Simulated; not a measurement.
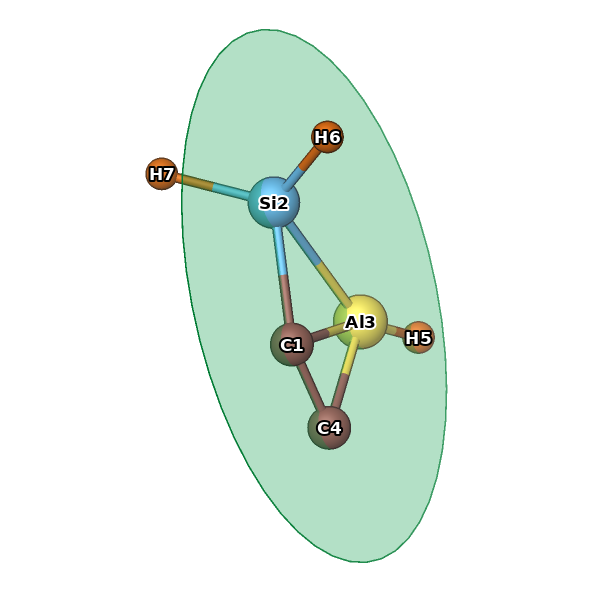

A disc through the centre of mass is drawn in. Depth is shown by fading: the farther an atom, the more it takes the colour of the background. Computed geometry: PBE0-D4/def2-TZVP optimisation. No frequency run is at hand to confirm it as a minimum.

> Is the plane of the disc a mirror plane of the structure?

Yes. The reflection leaves C1, Si2, Al3, C4, H5 in place and moves H6 ↔ H7. The point group is Cs.

Timing: the PBE0-D4/def2-TZVP run behind this (7 atoms in its input) took 21 s (wall time) on 2 threads of Arm Neoverse V1. The host was shared with other jobs. The program was a development build.
